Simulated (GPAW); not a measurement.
# NaH: crystal density minus free atoms

NaH, cubic, space group Fm3̄m (No. 225), a = 4.808 Å. Plotted is the density by PBE in GPAW (a 550 eV cutoff and 8 × 8 × 8 k-points) minus the superposed densities of free spherical atoms, in a plane that holds the shortest Na–H distance. The geometry is the one relaxed with PBE. Green marks more electrons than in the free atoms, pink fewer; grey discs hide the 0.65 Å about each nucleus in or near the plane.

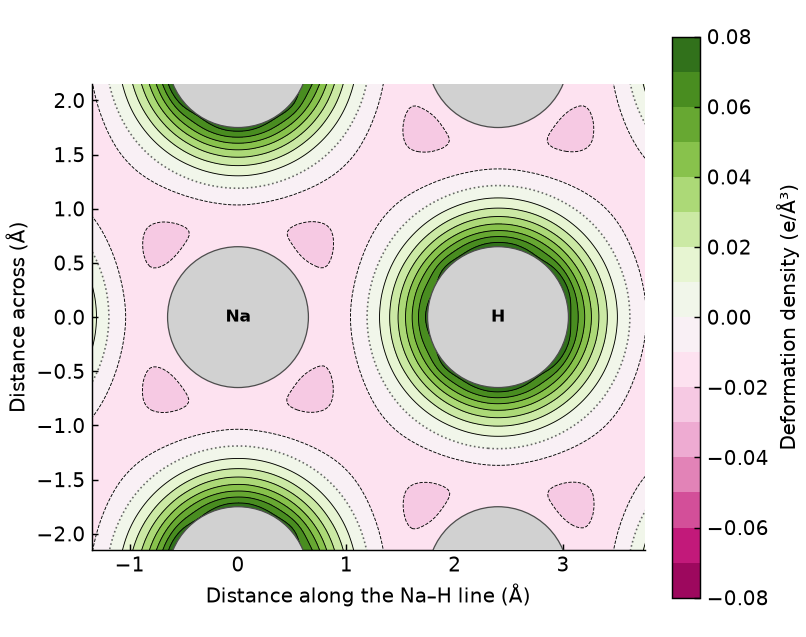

Na and H are 2.40 Å apart. Halfway between them the deformation density is 0.000 e/Å³. With so little density gathered halfway the bonding is mostly ionic. Summed over the region nearest to each atom, the charges are H −0.24 e and Na +0.24 e (positive: electrons lost).

Values given without a source come from calculations.

Run time: 13 s on 1 thread of Intel Xeon at 2.80GHz (Skylake/Cascade Lake), shared host (GPAW, SCF and density, PBE, NaH, 2 atoms, k-mesh 8×8×8, cutoff 550 eV).
